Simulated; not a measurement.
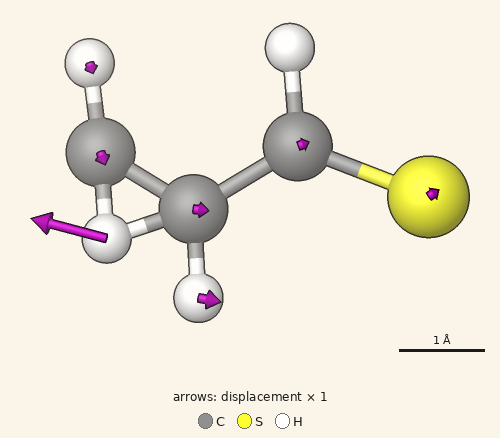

A relaxation of C$_{3}$H$_{4}$S. The starting structure is drawn; purple arrows show the displacements, at their true length. The two geometries are superimposed by the best rigid fit.

A ball-and-stick model, seen face on.

The run was meant to prepare an end point of a later path (hydrogen shift) calculation, from a guessed geometry; whether the relaxed structure still is that end point isn't judged here.

These are results of RKS PBE-D4/6-31G* in the program, not measurements.

The input:
```yaml
crystal:
  periodic: [false, false, false]
  atoms:
    - { symbol: C, position_ang: [-0.3447, 0.9899, -0.6091] }
    - { symbol: C, position_ang: [-0.5081, -0.1606, -0.0265] }
    - { symbol: C, position_ang: [0.6637, -0.8037, 0.5394] }
    - { symbol: S, position_ang: [0.7518, -2.2834, 1.317] }
    - { symbol: H, position_ang: [0.5537, 1.556, -0.7206] }
    - { symbol: H, position_ang: [-1.26148, 0.55014, -0.36616] }
    - { symbol: H, position_ang: [-1.4307, -0.6691, 0.0511] }
    - { symbol: H, position_ang: [1.6748, -0.2186, 0.4421] }
basis:
  gaussian: { orbitals: "6-31G*" }
hamiltonian:
  xc: pbe
  dispersion: d4
relax:
  f_tol: 0.02
  max_steps: 50
```

Launched with:
```bash
dft run input.yaml --threads 1 --pin off --max-ram 2048MiB --backend cpu --events-out ev --progress --plain --runs-dir out
```

Question: Which element moves most?

Answer: Hydrogen: up to 0.96 Å, against 0.20 Å for carbon.

Question: What did the optimiser do to the structure, and how much energy did it gain?

Answer: The largest move after the best rigid fit is that of H6, 0.96 Å. Largest moves by element: H 0.96 Å, C 0.20 Å, S 0.16 Å. Among the contacts that change: C2–H6 1.090 → 2.145 Å, C3–H8 1.172 → 1.105 Å, C1–C2 1.300 → 1.355 Å, C1–H6 1.045 → 1.094 Å. Bonds break, among them: C2–H6 (1.09 → 2.15 Å). Among the angles between lasting bonds that change: C2–C1–H6 54.1° → 121.9°, H5–C1–H6 170.1° → 116.9°, C2–C1–H5 128.4° → 121.2°. Over 10 geometry steps the energy falls by 505.7 kJ/mol. Largest force component: 8.2 eV/Å at the start, 0.011 eV/Å at the end.

The PBE-D4/6-31G* relaxation behind this (8 atoms in its input) took 11 s on one thread of Intel Xeon 6975P-C (Granite Rapids), with a peak memory of 0.14 GiB. The host was shared, and the program was a development build.
